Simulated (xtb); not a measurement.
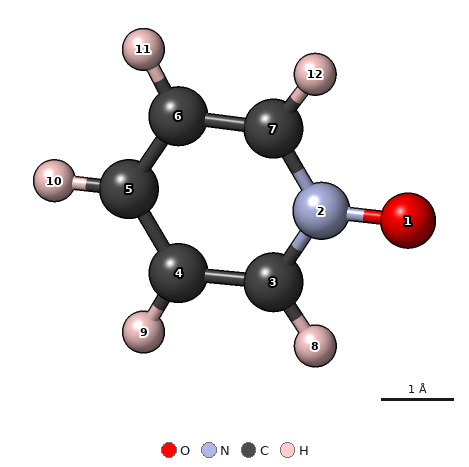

The input geometry (ball-and-stick view, seen at a tilt; atoms are numbered from 1 in the order of the input). Bond lengths as drawn: C–C 1.37 to 1.39 Å, C–H 1.08 Å, C–N 1.35 to 1.36 Å and N–O 1.25 Å.

## Run report: C$_{5}$H$_{5}$NO, energy and gradient calculation

The run: energy and gradient calculation of C$_{5}$H$_{5}$NO. Method and program: GFN1-xTB (xtb 6.7.1).

The geometry comes from this level: GFN2-xTB.

## The input (input.xyz)
```
12
C5H5NO
O     -0.23450000    -2.59285000     0.12928000
N     -0.12241000    -1.34686000     0.06700000
C     -0.05384000    -0.59869000     1.19475000
C      0.06985000     0.76890000     1.15060000
C      0.12843000     1.42367000    -0.07101000
C      0.05819000     0.65219000    -1.22157000
C     -0.06529000    -0.71337000    -1.12898000
H     -0.10381000    -1.15663000     2.11702000
H      0.12052000     1.31978000     2.07649000
H      0.22596000     2.49520000    -0.12404000
H      0.10030000     1.10828000    -2.19819000
H     -0.12340000    -1.35961000    -1.99134000
```

## File .CHRG
```
0
```

## File .UHF
```
0
```

Machine: 1 thread of Arm Neoverse V1, 24 GiB of memory available, shared host.

Command:
```bash
xtb input.xyz --grad --json --gfn 1 > run.log 2> xtb.err
```

## What the program printed
```
* xtb version 6.7.1
   ID    Z sym.   atoms
    1    8 O      1
    2    7 N      2
    3    6 C      3-7
    4    1 H      8-12

           -------------------------------------------------
          |                Calculation Setup                |
           -------------------------------------------------

          program call               : xtb input.xyz --grad --json --gfn 1
          coordinate file            : input.xyz
          omp threads                :                     1

           -------------------------------------------------
          |                 G F N 1 - x T B                 |
           -------------------------------------------------

      * Hamiltonian:
        H0-scaling (s, p, d)           1.850000    2.250000    2.000000
        zeta-weighting                 0.000000
      * Dispersion:
        s8                             2.400000
        a1                             0.630000
        a2                             5.000000
        s9                             0.000000
      * Repulsion:
        kExp                           1.500000
        rExp                           1.000000
      * Coulomb:
        alpha                          2.000000
        third order                    atomic
        anisotropic                    false
      * Halogen bond correction:
        rad-scale                      1.300000
        damping                        0.440000

          ...................................................
          :                      SETUP                      :
          :.................................................:
          :  # basis functions                  38          :
          :  # atomic orbitals                  38          :
          :  # shells                           24          :
          :  # electrons                        36          :
          :  # halogen bonds                     0          :
          :  max. iterations                   250          :
          :  Hamiltonian                  GFN1-xTB          :
          :  restarted?                      false          :
          :  GBSA solvation                  false          :
          :  PC potential                    false          :
          :  electronic temp.          300.0000000     K    :
          :  accuracy                    1.0000000          :
          :  -> integral cutoff          0.2500000E+02      :
          :  -> integral neglect         0.1000000E-07      :
          :  -> SCF convergence          0.1000000E-05 Eh   :
          :  -> wf. convergence          0.2000000E-04 e    :
          :  Broyden damping             0.4000000          :
          :  net charge                          0          :
          :  unpaired electrons                  0          :
          ...................................................

 iter      E             dE          RMSdq      gap      omega  full diag
   1    -21.2348217 -0.212348E+02  0.955E+00    4.24       0.0  T
   2    -21.3426187 -0.107797E+00  0.552E+00    3.51       1.0  T
   3    -21.3421442  0.474432E-03  0.139E+00    3.42       1.0  T
   4    -21.3437273 -0.158302E-02  0.143E-01    3.49       1.0  T
   5    -21.3441172 -0.389959E-03  0.473E-02    3.47       1.0  T
   6    -21.3441531 -0.358688E-04  0.876E-03    3.48       3.3  T
   7    -21.3441537 -0.599490E-06  0.159E-03    3.48      18.1  T
   8    -21.3441537 -0.498273E-07  0.134E-04    3.48     216.2  T
   9    -21.3441537 -0.322835E-10  0.549E-05    3.48     526.1  T

   *** convergence criteria satisfied after 9 iterations ***

         #    Occupation            Energy/Eh            Energy/eV
      -------------------------------------------------------------
         1        2.0000           -0.8557567             -23.2863
       ...           ...                  ...                  ...
        12        2.0000           -0.5542562             -15.0821
        13        2.0000           -0.5153783             -14.0242
        14        2.0000           -0.5097709             -13.8716
        15        2.0000           -0.5084244             -13.8349
        16        2.0000           -0.4733249             -12.8798
        17        2.0000           -0.4383161             -11.9272
        18        2.0000           -0.4237333             -11.5304 (HOMO)
        19                         -0.2960026              -8.0546 (LUMO)
        20                         -0.2897982              -7.8858
        21                         -0.1726358              -4.6977
        22                         -0.1242318              -3.3805
        23                         -0.1225807              -3.3356
       ...                                ...                  ...
        38                          0.6396641              17.4061
      -------------------------------------------------------------
                  HL-Gap            0.1277306 Eh            3.4757 eV
             Fermi-level           -0.3598680 Eh           -9.7925 eV

 SCC (total)                   0 d,  0 h,  0 min,  0.008 sec
 SCC setup                      ...        0 min,  0.000 sec (  1.059%)
 Dispersion                     ...        0 min,  0.000 sec (  0.509%)
 classical contributions        ...        0 min,  0.000 sec (  0.120%)
 integral evaluation            ...        0 min,  0.002 sec ( 22.408%)
 iterations                     ...        0 min,  0.003 sec ( 32.028%)
 molecular gradient             ...        0 min,  0.003 sec ( 41.791%)
 printout                       ...        0 min,  0.000 sec (  1.904%)

         :::::::::::::::::::::::::::::::::::::::::::::::::::::
         ::                     SUMMARY                     ::
         :::::::::::::::::::::::::::::::::::::::::::::::::::::
         :: total energy             -21.066168049104 Eh    ::
         :: gradient norm              0.011590602868 Eh/a0 ::
         :: HOMO-LUMO gap              3.475727302482 eV    ::
         ::.................................................::
         :: SCC energy               -21.344153743048 Eh    ::
         :: -> electrostatic           0.059098226385 Eh    ::
         :: repulsion energy           0.282791233377 Eh    ::
         :: dispersion energy         -0.004805539433 Eh    ::
         :: halogen bond corr.         0.000000000000 Eh    ::
         :: add. restraining           0.000000000000 Eh    ::
         :: total charge              -0.000000000000 e     ::
         :::::::::::::::::::::::::::::::::::::::::::::::::::::

           -------------------------------------------------
          |                Property Printout                |
           -------------------------------------------------

    * Orbital Energies and Occupations

         #    Occupation            Energy/Eh            Energy/eV
      -------------------------------------------------------------
         1        2.0000           -0.8557567             -23.2863
       ...           ...                  ...                  ...
         6        2.0000           -0.6460633             -17.5803
         7        2.0000           -0.6045363             -16.4503
         8        2.0000           -0.5973427             -16.2545
         9        2.0000           -0.5919892             -16.1088
        10        2.0000           -0.5754989             -15.6601
        11        2.0000           -0.5642564             -15.3542
        12        2.0000           -0.5542562             -15.0821
        13        2.0000           -0.5153783             -14.0242
        14        2.0000           -0.5097709             -13.8716
        15        2.0000           -0.5084244             -13.8349
        16        2.0000           -0.4733249             -12.8798
        17        2.0000           -0.4383161             -11.9272
        18        2.0000           -0.4237333             -11.5304 (HOMO)
        19                         -0.2960026              -8.0546 (LUMO)
        20                         -0.2897982              -7.8858
        21                         -0.1726358              -4.6977
        22                         -0.1242318              -3.3805
        23                         -0.1225807              -3.3356
        24                         -0.1105000              -3.0069
        25                         -0.1004069              -2.7322
        26                         -0.0890045              -2.4219
        27                          0.1671315               4.5479
        28                          0.1950644               5.3080
        29                          0.2033273               5.5328
       ...                                ...                  ...
        38                          0.6396641              17.4061
      -------------------------------------------------------------
                  HL-Gap            0.1277306 Eh            3.4757 eV
             Fermi-level           -0.3598680 Eh           -9.7925 eV

  Mulliken/CM5 charges         n(s)   n(p)   n(d)
     1     -0.53759 -0.50750   1.744  4.793  0.000
     2      0.29603  0.06568   1.378  3.326  0.000
     3      0.03482  0.05629   1.030  2.935  0.000
     4     -0.03179 -0.08223   1.059  2.972  0.000
     5     -0.04071 -0.09514   1.052  2.989  0.000
     6     -0.03176 -0.08219   1.059  2.972  0.000
     7      0.03477  0.05634   1.030  2.935  0.000
     8      0.06900  0.13973   0.931  0.000  0.000
     9      0.04745  0.10465   0.953  0.000  0.000
    10      0.04334  0.10006   0.957  0.000  0.000
    11      0.04746  0.10463   0.953  0.000  0.000
    12      0.06897  0.13969   0.931  0.000  0.000

Wiberg/Mayer (AO) data.
largest (>0.10) Wiberg bond orders for each atom

 ---------------------------------------------------------------------------
     #   Z sym  total        # sym  WBO       # sym  WBO       # sym  WBO
 ---------------------------------------------------------------------------
     1   8      1.681 --     2      1.265     7      0.140     3      0.139
     2   7      3.797 --     1      1.265     7      1.218     3      1.217
     3   6      3.945 --     4      1.487     2      1.217     8      0.969
                             1      0.139
     4   6      3.995 --     3      1.487     5      1.415     9      0.973
     5   6      3.995 --     6      1.416     4      1.415    10      0.974
     6   6      3.995 --     7      1.486     5      1.416    11      0.973
     7   6      3.945 --     6      1.486     2      1.218    12      0.969
                             1      0.140
     8   1      1.004 --     3      0.969
     9   1      1.001 --     4      0.973
    10   1      1.001 --     5      0.974
    11   1      1.001 --     6      0.973
    12   1      1.004 --     7      0.969
 ---------------------------------------------------------------------------

Topologies differ in total number of bonds
Writing topology from bond orders to xtbtopo.mol

 dipole moment from electron density (au)
     X       Y       Z
   0.1712   1.8930  -0.0943  total (Debye):    4.837

           -------------------------------------------------
          | TOTAL ENERGY              -21.066168049104 Eh   |
          | GRADIENT NORM               0.011590602868 Eh/α |
          | HOMO-LUMO GAP               3.475727302482 eV   |
           -------------------------------------------------

------------------------------------------------------------------------
------------------------------------------------------------------------
 total:
 *  cpu-time:     0 d,  0 h,  0 min,  0.015 sec
 * ratio c/w:     0.991 speedup
 SCF:
 *  cpu-time:     0 d,  0 h,  0 min,  0.008 sec
 * ratio c/w:     1.000 speedup
```

## Standard error
```
normal termination of xtb
```

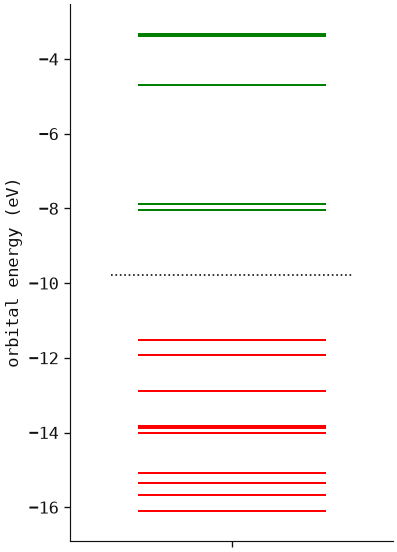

Orbital energies near the frontier; the dotted line parts filled from empty levels, and levels within 0.02 eV of each other stand side by side. Highest filled −11.53 eV, lowest empty −8.05 eV, 3.48 eV apart.

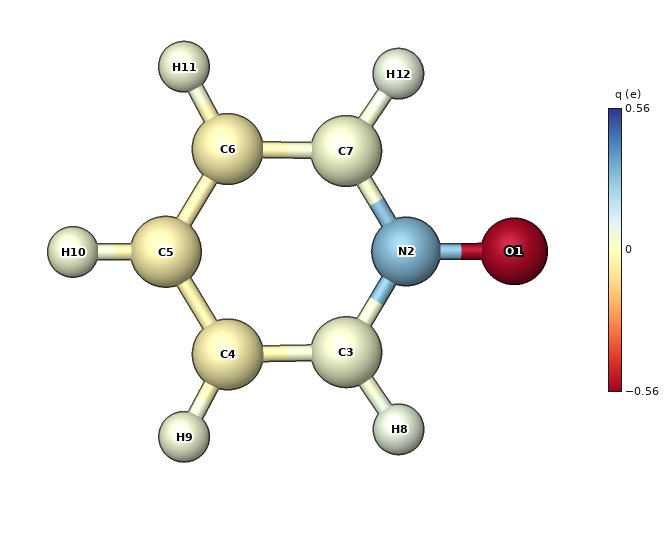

Mulliken charges, as the colour of each atom (ball-and-stick view, seen on its broad side; atoms are numbered from 1 in the order of the input). By element: O −0.54, N +0.30, C −0.04 to +0.03 and H +0.04 to +0.07 e.

## Summary

```json
{"quantity": "outcome", "value": "converged"}
{"quantity": "electrons treated", "value": "36"}
{"quantity": "total energy", "value": "−21.066168 hartree"}
{"quantity": "dispersion energy", "value": "−0.004806 hartree"}
{"quantity": "basis functions", "value": "38"}
{"quantity": "largest force", "value": "0.320 eV/Å"}
{"quantity": "HOMO", "value": "−11.53 eV"}
{"quantity": "LUMO", "value": "−8.05 eV"}
{"quantity": "dipole moment", "value": "4.84 D"}
{"quantity": "peak memory", "value": "0.07 GiB"}
```
